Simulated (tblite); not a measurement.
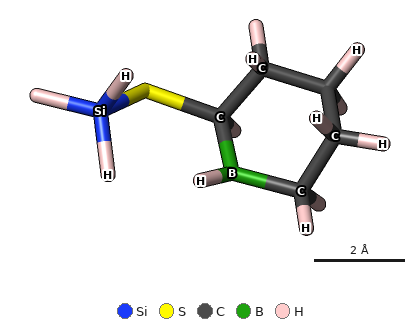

**Figure 1.** The starting structure (stick view, seen at a tilt).

## Run report: C₅H₁₃BSSi, geometry relaxation

System: C₅H₁₃BSSi.
Method: GFN2-xTB geometry optimisation, gas phase (tblite 0.8.0).

It belongs to a series of runs on one base structure; here: H on C replaced by SSiH3.

**The program's output**
```
step      E/eV     max force
  0    -640.66471    2.152
  1    -640.84674    1.037
  2    -640.93902    0.662
  3    -640.98221    0.734
  4    -641.03084    0.655
  5    -641.06148    0.391
  6    -641.08323    0.417
  7    -641.09799    0.342
  8    -641.11226    0.391
  9    -641.12681    0.295
 10    -641.13937    0.294
 11    -641.15009    0.283
 12    -641.16013    0.228
 13    -641.16980    0.251
 14    -641.17891    0.228
 15    -641.18675    0.188
 16    -641.19360    0.186
 17    -641.20071    0.204
 18    -641.20785    0.216
 19    -641.21398    0.180
 20    -641.21919    0.166
 21    -641.22429    0.177
 22    -641.22992    0.188
 23    -641.23567    0.182
 24    -641.24033    0.162
 25    -641.24370    0.130
 26    -641.24660    0.135
 27    -641.24949    0.136
 28    -641.25236    0.127
 29    -641.25497    0.120
 30    -641.25728    0.099
 31    -641.25941    0.093
 32    -641.26133    0.093
 33    -641.26301    0.088
 34    -641.26467    0.090
 35    -641.26679    0.098
 36    -641.26966    0.139
 37    -641.27319    0.131
 38    -641.27690    0.159
 39    -641.28049    0.188
 40    -641.28401    0.158
 41    -641.28735    0.137
 42    -641.29036    0.134
 43    -641.29306    0.192
 44    -641.29648    0.205
 45    -641.30107    0.157
 46    -641.30593    0.176
 47    -641.30867    0.178
 48    -641.31189    0.131
 49    -641.31469    0.118
 50    -641.31694    0.126
 51    -641.31847    0.112
 52    -641.31964    0.095
 53    -641.32073    0.054
 54    -641.32155    0.052
 55    -641.32259    0.105
 56    -641.32366    0.122
 57    -641.32472    0.091
 58    -641.32564    0.069
 59    -641.32650    0.066
 60    -641.32754    0.104
 61    -641.32897    0.137
 62    -641.33077    0.130
 63    -641.33272    0.123
 64    -641.33472    0.115
 65    -641.33679    0.102
 66    -641.33892    0.116
 67    -641.34094    0.111
 68    -641.34261    0.095
 69    -641.34399    0.131
 70    -641.34577    0.118
 71    -641.34828    0.104
 72    -641.35260    0.127
 73    -641.35422    0.115
 74    -641.35658    0.095
 75    -641.35893    0.093
 76    -641.36219    0.119
 77    -641.36498    0.137
 78    -641.36715    0.144
 79    -641.36922    0.145
 80    -641.37192    0.122
 81    -641.37444    0.125
 82    -641.37634    0.074
 83    -641.37750    0.069
 84    -641.37846    0.070
 85    -641.37934    0.070
 86    -641.38005    0.078
 87    -641.38068    0.067
 88    -641.38132    0.070
 89    -641.38197    0.060
 90    -641.38227    0.070
 91    -641.38260    0.040
 92    -641.38292    0.046
 93    -641.38330    0.055
 94    -641.38352    0.029
 95    -641.38366    0.024
 96    -641.38376    0.023
 97    -641.38388    0.022
 98    -641.38400    0.022
 99    -641.38409    0.017
100    -641.38415    0.019
101    -641.38421    0.018
102    -641.38429    0.022
103    -641.38437    0.021
104    -641.38442    0.014
105    -641.38445    0.013
106    -641.38448    0.012
107    -641.38451    0.014
108    -641.38455    0.014
109    -641.38457    0.011
110    -641.38459    0.011
111    -641.38460    0.009
```

**Trajectory as extended XYZ (Å, eV, eV/Å), 5 of the 112 frames kept, from step=0 to step=111**
```
21
Properties=species:S:1:pos:R:3:forces:R:3 step=0 energy=-640.66471
Si    3.3450    0.4207   -0.1412    0.0850   0.2620  -0.6720
S     2.0814   -0.1683    1.4695    1.1650  -0.1570   1.2780
C     0.4072   -0.5668    0.9949   -1.1270  -0.9860  -1.5450
B     0.2811   -1.0063   -0.5427   -0.5740   1.2350   0.0170
C    -1.2108   -1.1203   -1.0811    0.3980  -1.1300  -0.1610
C    -1.9093    0.1971   -0.8005   -0.1700   0.8480  -0.2260
C    -1.8921    0.4374    0.6897   -0.5310   0.1600   0.5540
C    -0.4500    0.6996    1.0958   -0.2550   0.6440   0.1440
H     2.9351    1.7503   -0.6312   -0.0110  -0.1810   0.1130
H     4.7250    0.5045    0.3457   -0.3880  -0.1410   0.1200
H     3.2256   -0.5146   -1.2751    0.2870   0.1310   0.3000
H    -0.0483   -1.3870    1.6130    0.7800   0.8580   0.1090
H     1.1226   -0.6731   -1.2886   -0.1210  -0.4900  -0.0120
H    -1.2297   -1.3673   -2.1603   -0.2590   0.0490   0.5360
H    -1.7543   -1.8946   -0.5042    0.0700   0.1570  -0.5640
H    -2.9491    0.2243   -1.1398    0.1460  -0.2220  -0.2800
H    -1.3578    1.0336   -1.2755   -0.3820  -0.3990  -0.0690
H    -2.5326    1.3081    0.9593    0.4190  -0.4560  -0.1550
H    -2.3189   -0.4574    1.1814    0.2590   0.4480   0.0620
H    -0.3962    1.1216    2.1098    0.0950  -0.1650  -0.1740
H    -0.0830    1.4756    0.3804    0.1130  -0.4650   0.6250
21
Properties=species:S:1:pos:R:3:forces:R:3 step=28 energy=-641.25236
Si    3.3815    0.4611   -0.0842   -0.0100   0.0090   0.0150
S     2.1454   -0.3201    1.4678    0.0140   0.0080  -0.0140
C     0.4292   -0.5116    0.7914    0.0240   0.0440   0.0350
B     0.2554   -0.9490   -0.7040   -0.0380  -0.0650   0.0000
C    -1.2529   -1.1201   -1.1209   -0.0630   0.1010  -0.0160
C    -2.0137    0.1802   -0.7822   -0.0110  -0.0180   0.0450
C    -1.8664    0.5387    0.6970    0.0160  -0.0050  -0.0360
C    -0.4049    0.7446    1.1024   -0.0220  -0.0050   0.0090
H     2.8205    1.7022   -0.5982   -0.0780   0.0560  -0.0080
H     4.6435    0.6707    0.5976    0.0270   0.0240   0.0650
H     3.5399   -0.4947   -1.1696    0.0120  -0.0580  -0.0320
H     0.0389   -1.3173    1.4249    0.0150   0.0270   0.0340
H     1.1431   -1.0950   -1.4478    0.0020  -0.0440  -0.0110
H    -1.4080   -1.3595   -2.1743    0.0180   0.0180   0.0080
H    -1.7061   -1.9339   -0.5433   -0.0050   0.0770  -0.0560
H    -3.0744    0.0613   -1.0251    0.0660   0.0210   0.0180
H    -1.6207    0.9964   -1.3994   -0.0360  -0.0850   0.0830
H    -2.4294    1.4529    0.9064    0.0480  -0.0190  -0.0100
H    -2.2985   -0.2590    1.3093    0.0400   0.0160  -0.0580
H    -0.3466    0.9593    2.1717   -0.0020  -0.0090   0.0110
H     0.0152    1.6098    0.5802   -0.0160  -0.0950  -0.0820
21
Properties=species:S:1:pos:R:3:forces:R:3 step=56 energy=-641.32366
Si    3.3095    0.5434   -0.0478   -0.0140   0.0010  -0.0250
S     2.1729   -0.4861    1.4324   -0.0180   0.0340  -0.0170
C     0.4347   -0.5823    0.7942    0.0150  -0.0010  -0.0010
B     0.2021   -1.1546   -0.6511   -0.0610  -0.0240   0.1030
C    -1.2679   -1.0210   -1.2033    0.0110   0.0110   0.0010
C    -2.0232    0.2335   -0.7407    0.0020   0.0240   0.0030
C    -1.7898    0.5416    0.7346    0.0210   0.0260   0.0140
C    -0.3040    0.7378    1.0256    0.0270  -0.0120   0.0270
H     2.5234    1.6324   -0.6208   -0.0220  -0.0430   0.0190
H     4.4484    1.0426    0.7055   -0.0110  -0.0070  -0.0090
H     3.7184   -0.3910   -1.0912   -0.0240   0.0180  -0.0200
H     0.0070   -1.3135    1.4944    0.0290  -0.0110  -0.0330
H     1.0302   -1.7286   -1.2404    0.0500  -0.0310  -0.0240
H    -1.3288   -1.0922   -2.2911    0.0130   0.0080  -0.0140
H    -1.8052   -1.9011   -0.8282    0.0300   0.0050   0.0200
H    -3.0946    0.1173   -0.9186   -0.0060  -0.0100  -0.0410
H    -1.6829    1.0865   -1.3320    0.0060   0.0140  -0.0230
H    -2.3352    1.4480    1.0057   -0.0110   0.0090  -0.0010
H    -2.1723   -0.2762    1.3511   -0.0020   0.0210  -0.0230
H    -0.1582    1.0723    2.0543   -0.0120  -0.0190   0.0380
H     0.1065    1.5081    0.3668   -0.0260  -0.0120   0.0070
21
Properties=species:S:1:pos:R:3:forces:R:3 step=83 energy=-641.37750
Si    3.0257    0.5673   -0.2658    0.0050   0.0000   0.0040
S     2.2091   -0.3811    1.4606   -0.0050  -0.0010  -0.0160
C     0.4327   -0.6222    0.9838   -0.0270   0.0560   0.0020
B     0.2331   -1.2845   -0.4280   -0.0470  -0.0050   0.0320
C    -1.0879   -0.9646   -1.2208    0.0510  -0.0360   0.0130
C    -1.7879    0.3404   -0.8245    0.0230  -0.0260   0.0050
C    -1.7732    0.5397    0.6896   -0.0030   0.0000  -0.0020
C    -0.3454    0.6740    1.2162   -0.0150   0.0220  -0.0120
H     2.1289    1.6453   -0.6744    0.0160  -0.0100  -0.0280
H     4.3058    1.0804    0.1895   -0.0090  -0.0150   0.0170
H     3.1699   -0.4044   -1.3452   -0.0060   0.0320   0.0020
H     0.0945   -1.3551    1.7301    0.0510   0.0020  -0.0470
H     0.9981   -2.0822   -0.8149   -0.0330  -0.0090  -0.0120
H    -0.9562   -0.9969   -2.3053    0.0180   0.0130   0.0160
H    -1.7621   -1.8004   -0.9958   -0.0020  -0.0140   0.0120
H    -2.8209    0.3380   -1.1833    0.0270   0.0040   0.0030
H    -1.2757    1.1768   -1.3070   -0.0090   0.0190   0.0530
H    -2.3395    1.4376    0.9438    0.0020   0.0170   0.0200
H    -2.2559   -0.3118    1.1747   -0.0280   0.0030  -0.0110
H    -0.3487    0.9219    2.2814   -0.0270  -0.0280  -0.0420
H     0.1469    1.4988    0.6947    0.0170  -0.0250  -0.0100
21
Properties=species:S:1:pos:R:3:forces:R:3 step=111 energy=-641.38460
Si    2.9149    0.5889   -0.3675   -0.0010  -0.0010   0.0000
S     2.2166   -0.3317    1.4246    0.0000   0.0010  -0.0020
C     0.4232   -0.6370    1.0588    0.0030  -0.0020   0.0000
B     0.2191   -1.3494   -0.3264   -0.0020   0.0040   0.0050
C    -1.0094   -0.9504   -1.2181   -0.0040   0.0040  -0.0050
C    -1.6817    0.3745   -0.8424   -0.0020   0.0000  -0.0010
C    -1.7726    0.5337    0.6728   -0.0010   0.0010  -0.0020
C    -0.3782    0.6449    1.2857   -0.0010  -0.0010   0.0000
H     2.0278    1.6894   -0.7357    0.0010  -0.0010   0.0050
H     4.2335    1.0650    0.0088    0.0090  -0.0010  -0.0010
H     2.9537   -0.3852   -1.4527   -0.0020   0.0030   0.0020
H     0.1580   -1.3609    1.8396    0.0030  -0.0010  -0.0010
H     0.9215   -2.2351   -0.6321   -0.0010  -0.0050   0.0010
H    -0.7733   -0.9539   -2.2850    0.0070  -0.0010  -0.0050
H    -1.7388   -1.7602   -1.0910   -0.0010  -0.0010   0.0030
H    -2.6806    0.4291   -1.2819   -0.0010  -0.0020   0.0020
H    -1.0989    1.2041   -1.2506   -0.0020  -0.0020   0.0010
H    -2.3430    1.4324    0.9171   -0.0040  -0.0030  -0.0010
H    -2.2956   -0.3249    1.1006    0.0000   0.0060   0.0010
H    -0.4482    0.8587    2.3545    0.0020  -0.0020   0.0030
H     0.1430    1.4850    0.8205   -0.0040   0.0030  -0.0040
```

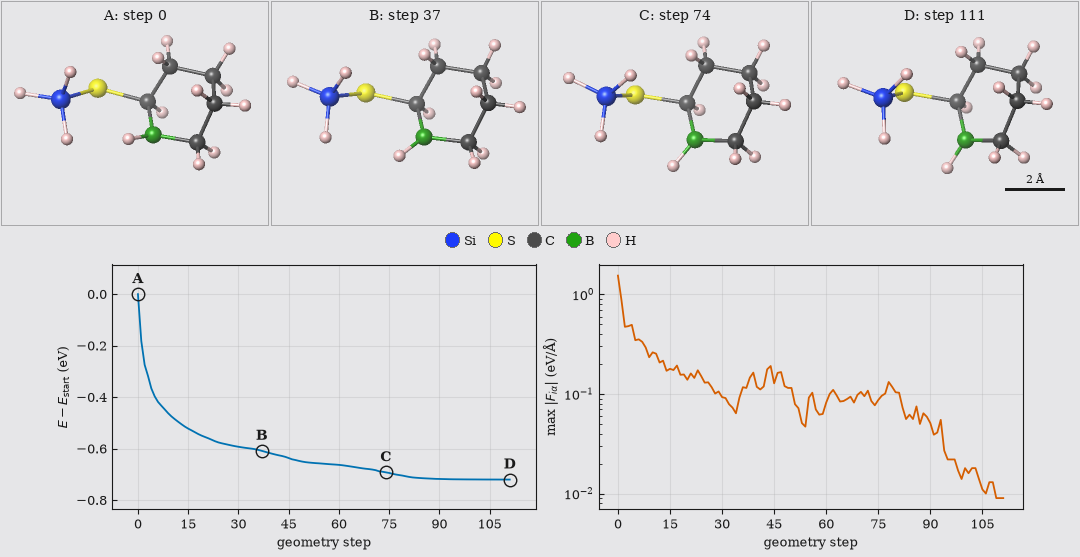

**Figure 2.** Frames of the relaxation (ball-and-stick view, seen at a tilt) above the curves, on which the letters mark them (steps are counted from 0).

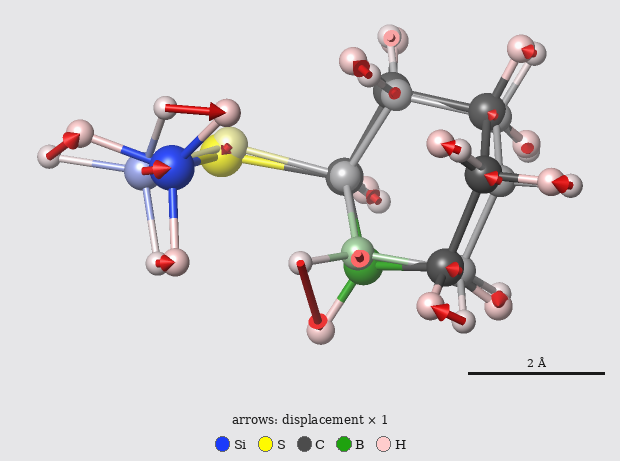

**Figure 3.** Start (faint) and end (solid) with the displacements as red arrows, at true length (ball-and-stick view, seen at a tilt). The two geometries are laid on each other by the best rigid fit. The atom that moves furthest after the best rigid fit is H13 (1.74 Å). Largest moves by element: H 1.74 Å, Si 0.50 Å, B 0.43 Å, C 0.29 Å, S 0.19 Å. Distances before and after: S2–C3 1.785 → 1.856 Å, C3–B4 1.604 → 1.571 Å, C3–H12 1.124 → 1.097 Å, C8–H21 1.117 → 1.093 Å. Among the angles that change: B4–C3–C8 104.2° → 116.3°, Si1–S2–C3 114.6° → 102.8°, S2–C3–H12 113.4° → 101.6°. After 111 geometry steps the energy has fallen by 0.720 eV. The largest force component goes from 1.5 to 0.009 eV/Å. (Atoms are counted from 1 in the order of the input.)

This output came from the following input.

**Input file**
```
{"job": {"kind": "relax", "xc": "GFN2-xTB", "basis": "xTB"}, "charge": 0, "multiplicity": 1}
Si     3.345000     0.420700    -0.141200
S      2.081400    -0.168300     1.469500
C      0.407200    -0.566800     0.994900
B      0.281100    -1.006300    -0.542700
C     -1.210800    -1.120300    -1.081100
C     -1.909300     0.197100    -0.800500
C     -1.892100     0.437400     0.689700
C     -0.450000     0.699600     1.095800
H      2.935100     1.750300    -0.631200
H      4.725000     0.504500     0.345700
H      3.225600    -0.514600    -1.275100
H     -0.048300    -1.387000     1.613000
H      1.122600    -0.673100    -1.288600
H     -1.229700    -1.367300    -2.160300
H     -1.754300    -1.894600    -0.504200
H     -2.949100     0.224300    -1.139800
H     -1.357800     1.033600    -1.275500
H     -2.532600     1.308100     0.959300
H     -2.318900    -0.457400     1.181400
H     -0.396200     1.121600     2.109800
H     -0.083000     1.475600     0.380400
```

The first line tells a small driver script what to run in tblite; the rest is the geometry in Å.

Command:
```bash
OMP_NUM_THREADS=1 python <driver script> task.json out
```

**Summary**

- outcome: converged
- total energy: −641.3846 eV
- hardware: 1 CPU thread, shared host
- wall time: 1.8 s
- peak memory: 0.18 GiB

Hardware used: one thread of Arm Neoverse N1. The machine was shared with other jobs.
